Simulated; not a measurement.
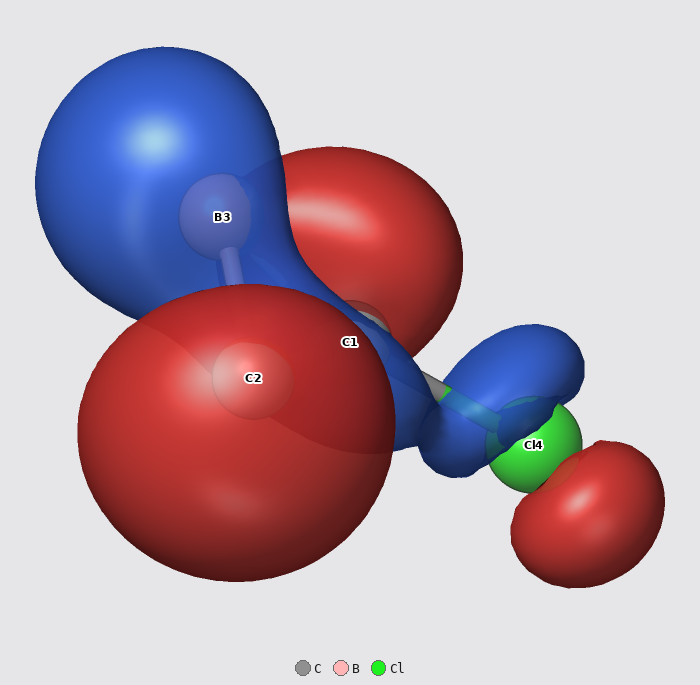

C2BCl (SMILES ClC1=[B-]=[C]1) (charge −1, doublet). The HOMO (α) at ±0.1 Å⁻³ᐟ² (red and blue are the two phases), seen at an oblique angle.

Geometry: r2SCAN-D4/def2-SVPD.

Method: isolated molecule in a Gaussian basis; Kohn-Sham density functional theory, functional PBE0.

**What is the character of this orbital?**

Its weight (Hirshfeld) is mainly on C2 (about 50 %), B3 (about 25 %), C1 (about 20 %) and Cl4 (about 10 %); it is symmetric in the molecular plane (an in-plane orbital: σ, lone-pair or in-plane π type). Its energy is −0.88 eV.

The run behind this (4 atoms in its input) took 11 s (wall time) on one thread of Arm Neoverse V1. The host was shared with other jobs. The program was a development build.
